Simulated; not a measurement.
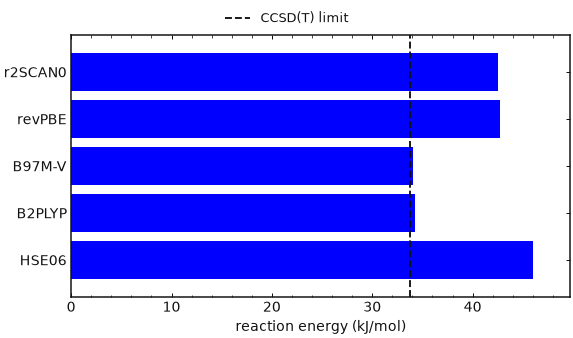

Electronic reaction energy of SnH₂SClF ([F][SnH]([SH])[Cl]) + CH₄O (CO) → CH₄ClFOSn (C[O][SnH]([F])[Cl]) + H₂S (S) (SMILES in brackets) at several levels (functionals in def2-TZVPP unless a basis is named), isolated molecules at PBE0-D4 triple-zeta geometries, minima by their frequencies, no zero-point or thermal terms. The line is frozen-core CCSD(T) at the basis limit (MP2 extrapolated from triple and quadruple zeta, plus CCSD(T) less MP2 in a smaller set). B2PLYP holds a correlation term that converges slowly with the basis, so part of the distance to the limit is basis error. No dispersion term is added to r2SCAN0, revPBE, B2PLYP and HSE06. Core potentials past Kr.

What range do the values span, the line included?

From 33.7 kJ/mol (CCSD(T) limit) to 46.0 kJ/mol (HSE06).

Which level comes closest to the line (CCSD(T) limit), and which misses most?

Closest B97M-V (34.1 kJ/mol), against 33.7 kJ/mol; farthest HSE06 (46.0 kJ/mol).

Note: outer-core shells are correlated without core-valence functions, which makes the correlated values less sure; spin-orbit coupling is left out, and with Sn it can shift these values; one conformer of each flexible molecule.
